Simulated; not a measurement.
# Ti2SiGe2: what a guessed cell relaxes into

Where does this trial cell of Ti2SiGe2 go when cell and atoms are let free?

Program: an electronic-structure code. Level of theory: DFT PBE, scalar-relativistic, plane waves, PAW. These are calculated values, not measurements.

## (1) The starting structure

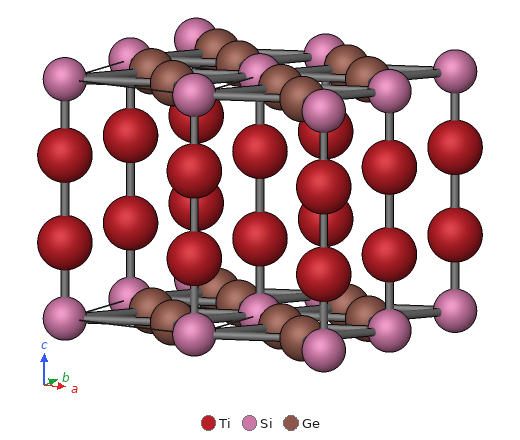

The starting structure, seen slightly off an axis (titanium red, silicon pink, germanium brown). 2×2×1 cells are drawn. Atoms on the faces are drawn again on the opposite ones.

Structure file:

```cif
data_structure
_symmetry_space_group_name_H-M 'P 1'
_symmetry_Int_Tables_number 1
_cell_length_a 4.5496
_cell_length_b 4.5496
_cell_length_c 5.5151
_cell_angle_alpha 90.000
_cell_angle_beta 90.000
_cell_angle_gamma 120.000
_cell_volume 98.86
loop_
_atom_site_label
_atom_site_type_symbol
_atom_site_fract_x
_atom_site_fract_y
_atom_site_fract_z
_atom_site_occupancy
Ti1 Ti 0.00000 0.00000 0.68281 1
Ti2 Ti 0.00000 0.00000 0.31719 1
Si1 Si 0.00000 0.00000 0.00000 1
Ge1 Ge 0.33333 0.66667 0.00000 1
Ge2 Ge 0.66667 0.33333 0.00000 1
```

A structure generator made this guess: random cell by space group and Wyckoff sites (P6/mmm, No. 191). Lengths come from tabulated atomic sizes and are only a guess.

## (2) The guess as it stands, on a coarse mesh

input.yaml

```yaml
crystal:
  lattice:
    - [4.54956548, 0.0, 0.0]
    - [-2.27478274, 3.94003928, 0.0]
    - [0.0, 0.0, 5.51514852]
  atoms:
    - { symbol: Ti, position: [0.0, 0.0, 0.68281451] }
    - { symbol: Ti, position: [0.0, 0.0, 0.31718549] }
    - { symbol: Si, position: [0.0, 0.0, 0.0] }
    - { symbol: Ge, position: [0.33333333, 0.66666667, 0.0] }
    - { symbol: Ge, position: [0.66666667, 0.33333333, 0.0] }
basis:
  ecutwfc: 420
kpoints:
  mp_grid: { grid: [6, 6, 4] }
hamiltonian:
  xc: pbe
scf:
  occupations: { method: gaussian, width: 0.1 }
  lower_state_search: "off"
output:
  forces: true
  stress: true
  eigenvalues: true
```

Command:

```sh
$ dft run input.yaml --threads 1 --pin off --max-ram 2560MiB --backend cpu --events-out ev --progress --plain --runs-dir out
```

Standard output, cut to the lines that bear on the results:

```text
[...]
SCF converged after 9 iterations
Free energy (F): -14211.406189 eV
[...]
E sigma→0 (E₀):  -14211.401889 eV
Entropy (-TS):   -0.008600 eV (-1.720 meV/atom)
Fermi energy:    9.913882 eV
[...]
--- Forces (eV/Å), atoms counted from 1 ---
  atom   1  Ti     0.00000000     0.00000000   -15.09007528
  atom   2  Ti     0.00000000     0.00000000    15.09007528
  atom   3  Si    -0.00000000     0.00000000     0.00000000
  atom   4  Ge    -0.00000000     0.00000000     0.00000000
  atom   5  Ge    -0.00000000    -0.00000000     0.00000000
[...]
--- Stress (GPa, compression-positive) ---
        2.790966      -0.000000       0.000000
        0.000000       2.790966       0.000000
        0.000000       0.000000      94.522895
  P = ⅓ Tr σ = 33.3683 GPa (333.683 kbar)
--- Band table (eV; the first three rows and the last of 21) ---
[...]
```

Run time: 5 s. Hardware: 1 thread of Arm Neoverse V2, shared host; peak memory 0.38 GiB.

Read-out: pressure 33.4 GPa, largest force 15.09 eV/Å, gap on this mesh none (metal). A guess like this is first relaxed loosely on the coarse mesh.

[end of part 1 of 4]
